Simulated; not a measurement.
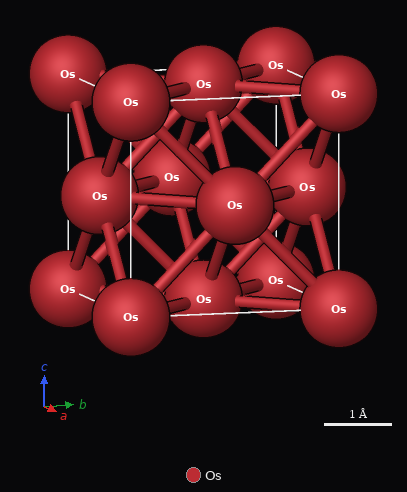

The input geometry (ball-and-stick view of the cell 4 times as large as that of the calculation, set on its symmetry axes, seen slightly off an axis). An atom can appear more than once, as a periodic image.

## Geometry relaxation of Os

System: Os (Fm-3m, 1 atom in the cell).
Method: DFT, PBE, PAW with the program's default frozen-core files, scalar-relativistic, no spin polarisation.

The structure was built on a prototype by a generator; it need not be a known phase. Its volume is 0.60 times that of the source entry. It belongs to a series of runs on one base structure; here: fcc relaxed under pressure, PAW files.

The program's output
```
Engine: dft, x86_64-unknown-linux-gnu
Pseudopotentials: kind: paw
Pseudopotential: Os, paw, valence charge 16, recommended cutoff 420 eV (normal), Os.paw
Functional definition: PBE
  parameter kappa = 0.804
  parameter beta = 0.06672455060314922
  exchange = pbe_x(kappa = kappa, mu = beta*pi^2/3)
  correlation = pbe_c(beta = beta)
Crystal: 1 atoms, lattice volume = 8.632 Å³
Basis set: ecut = 420 eV, 169 PW (Γ), exchange–correlation on 32×32×32 points (8 copies of the dense FFT grid, shifted against one another)
Bands: 12, of which v1, the nominal top of the filled ones, is band 8 counted from 1 (7 counted from 0)
Symmetry: 48 space group operations
Space group: Fm-3m (ITA 225), of the structure as read, at distance tolerance 2.1e-5 Å
k-points: 256 of 8000
Non-local potential: Os, projectors of the file, l = 0: 3, l = 1: 2, l = 2: 2, l = 3: 1
PAW form: soft (Blöchl's): semilocal exchange-correlation on the pseudo side does not see the compensation charge
PAW one-centre angular grid: Os, 590 points (default); XC on 64 Gauss nodes
Initial density: superposition of atomic densities (neutral atoms: chi_scale 0, normalization atom), corrected by the library's trained network
Initial wavefunctions: pseudopotential atomic-orbital guess
Functional: x = pbe(κ = 0.804, μ = 0.2195149727645171), c = pbe(β = 0.06672455060314922)
SCF iter   1: F=—  HF=-11377.394364 eV  |F-HF|=—  |Δ(HF+E_count)|=         —  Δρ=4.38e-2  dr2=6.16e-2  ethr=1.77e-3  ⟨swp⟩=5.0  Hψ=15579  notcnv=0
preconditioner: auto → none  [metal: Δε(μ)=0.010 eV  Ē_g=18.631 eV  σ=0.100 eV  W_gap=0.03  n_scr=0 (ndim 8)  ℏωp=35.7 eV  f_vac=0.000  D(μ)=0.56/eV (n_scr^D=8)]
SCF iter   2: F=—  HF=-11377.367536 eV  |F-HF|=—  |Δ(HF+E_count)|=   2.68e-2  Δρ=1.92e-2  dr2=1.01e-2  ethr=3.85e-4  ⟨swp⟩=1.6  Hψ=5277  notcnv=0  defer=8
SCF iter   3: F=—  HF=-11377.361913 eV  |F-HF|=—  |Δ(HF+E_count)|=   5.62e-3  Δρ=1.33e-3  dr2=3.85e-5  ethr=6.34e-5  ⟨swp⟩=1.5  Hψ=3267  notcnv=0  defer=8
SCF iter   4: F=—  HF=-11377.361868 eV  |F-HF|=—  |Δ(HF+E_count)|=   4.43e-5  Δρ=2.86e-4  dr2=1.25e-6  ethr=2.40e-7  ⟨swp⟩=2.5  Hψ=4724  notcnv=0  defer=8
iter 5 did not close the SCF: its close was put off for the readings that it lacked (scf_convergence_deferred on its scf_iter line)
SCF iter   5: F=-11377.361867 eV  HF=-11377.361867 eV  |F-HF|=1.95e-8  |Δ(HF+E_count)|=   1.41e-6  Δρ=2.95e-5  dr2=3.66e-8  ethr=7.81e-9  ⟨swp⟩=1.5  Hψ=3861  notcnv=0  defer=8
SCF iter   6: F=-11377.361867 eV  HF=-11377.361867 eV  |F-HF|=7.82e-11  |Δ(HF+E_count)|=   1.30e-8  Δρ=1.03e-6  dr2=3.11e-11  ethr=2.29e-10  ⟨swp⟩=5.6  Hψ=17035  notcnv=0
SCF 1 converged in 6 iterations: F = -11377.361867 eV  dr2 = 3.11e-11
  greatest PAW one-centre occupation: 1.004 electrons in one spin orbital (limit 2), on the Os atom at site 0 (counted from 0), in its partial waves of l = 1
relax step   1: F+E_penalty+E_count = -11377.36186693 eV  Δ(F+E_penalty+E_count) = +0.000e0 eV  max|allowed force component| = 0.000e0 eV/Å  Δτ_max = 0.0000 Å  P = +625.839 GPa  Ω = 8.632 Å³  (6 SCF iters, accepted)
Crystal: 1 atoms, lattice volume = 8.591 Å³
Initial density: handed on by an earlier stage of this run
Initial wavefunctions: those handed on with the density
iter 1 solved again at ethr=1.62e-7 eV; its pass at ethr=3.10e-3 eV (dr2=2.59e-5 eV) is discarded
SCF iter   1: F=—  HF=-11377.203006 eV  |F-HF|=—  |Δ(HF+E_count)|=         —  Δρ=5.53e-4  dr2=1.80e-5  ethr=1.62e-7  ⟨swp⟩=2.0  Hψ=19439  notcnv=0
preconditioner: auto → none  [metal: Δε(μ)=0.005 eV  Ē_g=18.705 eV  σ=0.100 eV  W_gap=0.01  n_scr=0 (ndim 8)  ℏωp=35.8 eV  f_vac=0.000  D(μ)=0.55/eV (n_scr^D=8)]
SCF iter   2: F=—  HF=-11377.203007 eV  |F-HF|=—  |Δ(HF+E_count)|=   8.06e-7  Δρ=1.26e-4  dr2=7.17e-7  ethr=1.13e-7  ⟨swp⟩=2.4  Hψ=4693  notcnv=0
SCF iter   3: F=-11377.203010 eV  HF=-11377.203009 eV  |F-HF|=1.99e-7  |Δ(HF+E_count)|=   2.13e-6  Δρ=1.99e-5  dr2=5.41e-9  ethr=6.25e-10  ⟨swp⟩=8.8  Hψ=19897  notcnv=0
SCF 2 converged in 3 iterations: F = -11377.203010 eV  dr2 = 5.41e-9
  greatest PAW one-centre occupation: 1.005 electrons in one spin orbital (limit 2), on the Os atom at site 0 (counted from 0), in its partial waves of l = 1
relax step   2: F+E_penalty+E_count = -11377.20300954 eV  Δ(F+E_penalty+E_count) = +1.589e-1 eV  max|allowed force component| = 0.000e0 eV/Å  Δτ_max = 0.0000 Å  P = +638.025 GPa  Ω = 8.591 Å³  energy of the carried Pulay correction = +6.299e-5 eV  (3 SCF iters, dr2 threshold 1.00e-7 eV, rejected (line search))
Crystal: 1 atoms, lattice volume = 8.618 Å³
iter 1 solved again at ethr=7.01e-8 eV; its pass at ethr=3.10e-3 eV (dr2=1.12e-5 eV) is discarded
SCF iter   1: F=—  HF=-11377.307799 eV  |F-HF|=—  |Δ(HF+E_count)|=         —  Δρ=3.57e-4  dr2=7.70e-6  ethr=7.01e-8  ⟨swp⟩=2.0  Hψ=19431  notcnv=0
preconditioner: auto → none  [metal: Δε(μ)=0.014 eV  Ē_g=18.656 eV  σ=0.100 eV  W_gap=0.03  n_scr=0 (ndim 8)  ℏωp=35.8 eV  f_vac=0.000  D(μ)=0.55/eV (n_scr^D=8)]
SCF iter   2: F=—  HF=-11377.307800 eV  |F-HF|=—  |Δ(HF+E_count)|=   5.38e-7  Δρ=7.59e-5  dr2=2.83e-7  ethr=4.81e-8  ⟨swp⟩=2.3  Hψ=4716  notcnv=0
SCF iter   3: F=—  HF=-11377.307800 eV  |F-HF|=—  |Δ(HF+E_count)|=   5.15e-7  Δρ=1.18e-5  dr2=1.85e-9  ethr=1.77e-9  ⟨swp⟩=2.1  Hψ=4744  notcnv=0
SCF iter   4: F=-11377.307801 eV  HF=-11377.307801 eV  |F-HF|=1.27e-11  |Δ(HF+E_count)|=   6.34e-8  Δρ=9.18e-7  dr2=1.66e-11  ethr=2.48e-12  ⟨swp⟩=6.0  Hψ=13458  notcnv=0
SCF 3 converged in 4 iterations: F = -11377.307801 eV  dr2 = 1.66e-11
relax step   3: F+E_penalty+E_count = -11377.30780053 eV  Δ(F+E_penalty+E_count) = +5.407e-2 eV  max|allowed force component| = 0.000e0 eV/Å  Δτ_max = 0.0000 Å  P = +629.982 GPa  Ω = 8.618 Å³  energy of the carried Pulay correction = +2.154e-5 eV  (4 SCF iters, accepted)
Initial wavefunctions: pseudopotential atomic-orbital guess (no wavefunctions were taken with the density)
iter 1 solved again at ethr=4.62e-9 eV; its pass at ethr=3.10e-3 eV (dr2=7.40e-7 eV) is discarded
SCF iter   1: F=—  HF=-11377.307786 eV  |F-HF|=—  |Δ(HF+E_count)|=         —  Δρ=3.82e-6  dr2=1.72e-10  ethr=4.62e-9  ⟨swp⟩=3.2  Hψ=24576  notcnv=0
preconditioner: auto → none  [metal: Δε(μ)=0.013 eV  Ē_g=18.656 eV  σ=0.100 eV  W_gap=0.03  n_scr=0 (ndim 8)  ℏωp=35.8 eV  f_vac=0.000  D(μ)=0.55/eV (n_scr^D=8)]
SCF iter   2: F=-11377.307787 eV  HF=-11377.307787 eV  |F-HF|=1.46e-11  |Δ(HF+E_count)|=   1.12e-6  Δρ=1.80e-6  dr2=3.54e-11  ethr=1.07e-12  ⟨swp⟩=7.9  Hψ=16808  notcnv=0
SCF 4 converged in 2 iterations: F = -11377.307787 eV  dr2 = 3.54e-11
relax step   4: F+E_penalty+E_count = -11377.30778732 eV  Δ(F+E_penalty+E_count) = +1.322e-5 eV  max|allowed force component| = 0.000e0 eV/Å  Δτ_max = 0.0000 Å  P = +629.982 GPa  Ω = 8.618 Å³  stress off target by 1.76e-2 GPa  SCF on the basis re-selected at this cell (its energy is not comparable with the rows above)  (2 SCF iters)
```

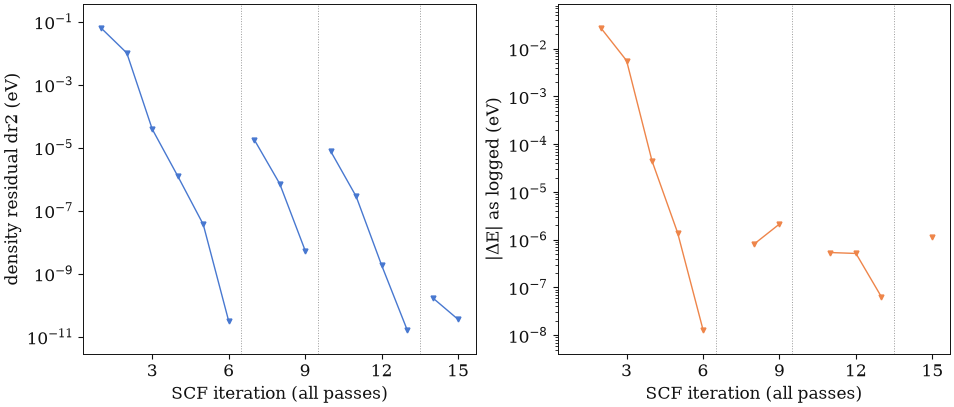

Convergence of the self-consistent field: density residual dr2 and size of the energy change against the SCF iteration. The dotted lines part the SCF passes of the relaxation: geometry steps, rejected trials and re-solves on a re-selected basis. The passes take 6, 3, 4 and 2 iterations.

```
basis re-selected at this cell: Δ(F+E_penalty+E_count) = +1.322e-5 eV, ΔP = +0.000 GPa vs the last step (what re-selecting the basis moved, of the pressure what is left beyond the Pulay correction that the steps carried, after the strain that the cell walked since its last selection, with what the two solves' SCF thresholds leave and, on support functions, any second-order correction that the steps lacked; it is no measure of the basis error at this ecutwfc). This SCF's stress stands 1.76e-2 GPa from its target on what of the cell is left free (relax.cell.stress_tol is 3.15e-1 GPa) and its largest allowed force component is 0.00e0 eV/Å (relax.f_tol is 5.00e-3 eV/Å): within both
SCF converged after 2 iterations
Free energy (F): -11377.307787 eV
Harris-Foulkes:  -11377.307787 eV  (|F-HF|=1.46e-11)
Internal energy: -11377.290142 eV  (E = F + TS)
E sigma→0 (E₀):  -11377.298965 eV
Entropy (-TS):   -0.017646 eV (-17.646 meV/atom)
Fermi energy:    44.789449 eV
--- Per-component energies (eV) ---
  E_band       = 202.711424
  E_kinetic    = 602.755765
  E_local      = -298.272183  (includes V_loc(G=0)·N_el)
  E_nonlocal   = 7.597097
  E_hartree    = 204.305649
  E_xc         = -278.027528
  E_vxc        = -299.211946  (∫ρ·V_xc dr)
  E_paw        = -9019.065863  (= ΣΔE_a)
  E_vpaw       = -218.768589  (= ΣTr[D̂ρ^β])
  E_aug_tail   = -0.000027  (compensation charges beyond the density's cutoff)
  E_ewald      = -2596.583053
  E_smearing   = -0.017646  (= −TS)
  E_closure    = -0.000000  (closes the sum)
  Σ components = -11377.307787   (vs F -11377.307787, Δ=0.00e0)
--- Forces (eV/Å), atoms counted from 1 ---
  atom   1  Os     0.00000000     0.00000000     0.00000000
  max |Σ_I F_I| component: 7.23e-31 eV/Å
--- Stress (GPa, compression-positive) ---
      629.982387       0.000000       0.000000
        0.000000     629.982387       0.000000
        0.000000       0.000000     629.982387
  P = ⅓ Tr σ = 629.9824 GPa (6299.824 kbar)
--- Band table (eV; the first three rows and the last of 256) ---
  k-point 0: bands = ["-43.2317", "-0.4234", "-0.4234", "-0.4234", "29.9378", "38.6016", "38.6016", "38.6016", "44.8092", "44.8092", "56.1152", "64.9717"]
  k-point 1: bands = ["-43.2128", "-0.5689", "-0.4399", "-0.4399", "30.1666", "38.4540", "38.7050", "38.7050", "44.6909", "44.6909", "56.5295", "64.2404"]
  k-point 2: bands = ["-43.1580", "-0.9818", "-0.4873", "-0.4873", "30.7982", "38.1028", "38.9831", "38.9831", "44.4063", "44.4063", "57.6519", "62.8257"]
  k-point 255: bands = ["-42.1607", "-3.7352", "-3.7352", "-2.3649", "33.8876", "37.5293", "37.5293", "42.6638", "51.4962", "60.8498", "60.8498", "61.4164"]
--- Relaxed structure (3 steps of the walk, 2 accepted, 1 SCFs on fresh bases) ---
  F+E_penalty+E_count = -11377.30778732 eV   max|allowed force component| = 0.000e0 eV/Å   (the final SCF, on the basis selected at the relaxed cell)
  cell:  # Å, volume = 8.6178 Å³
    - [1.7833802115134564e-34, 1.6272558103214891, 1.6272558103214891]
    - [1.6272558103214891, 2.5476860164477947e-35, 1.6272558103214891]
    - [1.6272558103214891, 1.6272558103214891, 7.643058049343385e-35]
  atoms:
    - { symbol: Os, position: [0.0, 0.0, 0.0] }
```

File v_z.tsv
```
# z_ang	v_es[eV]	v_tot[eV]
# format = dft-planar-average/11
# xc	pbe
# density_cutoff_ev	1680
# datasets	Os=:simpson_from_first_knot:soft
# lattice	0.000000000	1.627255810	1.627255810
# lattice	1.627255810	0.000000000	1.627255810
# lattice	1.627255810	1.627255810	0.000000000
# sites	1
# site	76	0.000000000	0.000000000	0.000000000
0.000000	1.186320e1	-8.796418e0
0.143830	1.246078e1	-8.030752e0
0.287661	1.418948e1	-5.777890e0
0.431491	1.687863e1	-2.217188e0
0.575322	2.028711e1	2.326211e0
0.719152	2.408025e1	7.338232e0
0.862983	2.777240e1	1.207769e1
1.006813	3.064332e1	1.564093e1
1.150644	3.175879e1	1.700086e1
1.294474	3.064332e1	1.564093e1
1.438305	2.777240e1	1.207769e1
1.582135	2.408025e1	7.338232e0
1.725965	2.028711e1	2.326211e0
1.869796	1.687863e1	-2.217188e0
2.013626	1.418948e1	-5.777890e0
2.157457	1.246078e1	-8.030752e0
```

Trajectory as extended XYZ (Å, eV, eV/Å), 4 frames, from step=1 to step=4
```
1
Lattice="0.0000 1.6281 1.6281 1.6281 0.0000 1.6281 1.6281 1.6281 0.0000" Properties=species:S:1:pos:R:3:forces:R:3 step=1 energy=-11377.36187 pressure_GPa=625.84
Os    0.0000    0.0000    0.0000    0.0000   0.0000   0.0000
1
Lattice="0.0000 1.6256 1.6256 1.6256 0.0000 1.6256 1.6256 1.6256 0.0000" Properties=species:S:1:pos:R:3:forces:R:3 step=2 energy=-11377.20301 pressure_GPa=638.03 accepted=F
Os    0.0000    0.0000    0.0000    0.0000   0.0000   0.0000
1
Lattice="0.0000 1.6273 1.6273 1.6273 0.0000 1.6273 1.6273 1.6273 0.0000" Properties=species:S:1:pos:R:3:forces:R:3 step=3 energy=-11377.30780 pressure_GPa=629.98
Os    0.0000    0.0000    0.0000    0.0000   0.0000   0.0000
1
Lattice="0.0000 1.6273 1.6273 1.6273 0.0000 1.6273 1.6273 1.6273 0.0000" Properties=species:S:1:pos:R:3:forces:R:3 step=4 energy=-11377.30779 pressure_GPa=629.98
Os    0.0000    0.0000    0.0000    0.0000   0.0000   0.0000
```

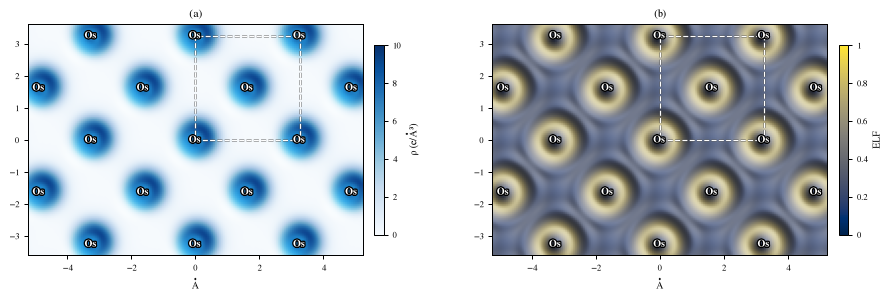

(a) valence pseudo-density; (b) ELF on the (100) plane of the conventional cell. The section cuts through Os sites. Os–Os (2.30 Å): ρ at the midpoint is about 0.95 e/Å³; the ELF is about 0.35 at the midpoint (no shared electron pair). Away from the nuclei the density in this plane falls to 0.46 e/Å³ at its lowest. The strong features right at Os lie inside the PAW spheres (semicore, d or f shells) and say nothing about bonding. In a PAW calculation such maps are meaningful between the atoms, not at the nuclei.

This output came from the following input.

The input
```yaml
crystal:
  lattice:
    - [0.0, 1.6281240107, 1.6281240107]
    - [1.6281240107, 0.0, 1.6281240107]
    - [1.6281240107, 1.6281240107, 0.0]
  atoms:
    - { symbol: Os, position: [0.0, 0.0, 0.0] }
kpoints:
  mp_grid: { grid: [20, 20, 20] }
scf:
  occupations: { method: fermi_dirac, width: 0.1 }
hamiltonian:
  xc: pbe
  pseudopotentials: { kind: paw }
output:
  forces: true
  stress: true
  eigenvalues: true
  write_density: true
  write_potential: true
  elf: true
  volumetric_format: npy
relax:
  f_tol: 0.005
  max_steps: 40
  cell: { p_target: 630.0, stress_tol: 0.315 }
```

Run as:
```bash
dft run input.yaml --threads 1 --pin off --max-ram 3584MiB --backend cpu --events-out ev --progress --plain --runs-dir out
```

Results in brief

| quantity | value |
| --- | --- |
| outcome | converged |
| space group (tolerance 0.01 Å) | Fm-3m (225) |
| electrons treated | 16 |
| free energy | −11377.3078 eV |
| Fermi energy | 44.789 eV |
| pressure | 629.98 GPa |
| final volume | 8.62 Å³ |
| largest force (length of the vector) at the end | under 0.001 eV/Å |
| final cell | a = 2.301 Å, b = 2.301 Å, c = 2.301 Å, α = 60.00°, β = 60.00°, γ = 60.00° |
| hardware | 1 thread of AMD EPYC (Zen 3), 32 GiB of memory available, shared host |
| wall time | 9.6 s |
| peak memory | 0.37 GiB |

Notes

Spin–orbit coupling is left out, which matters for Os. The cell was relaxed to the target pressure of the input; what is minimised is then the enthalpy E + pV.
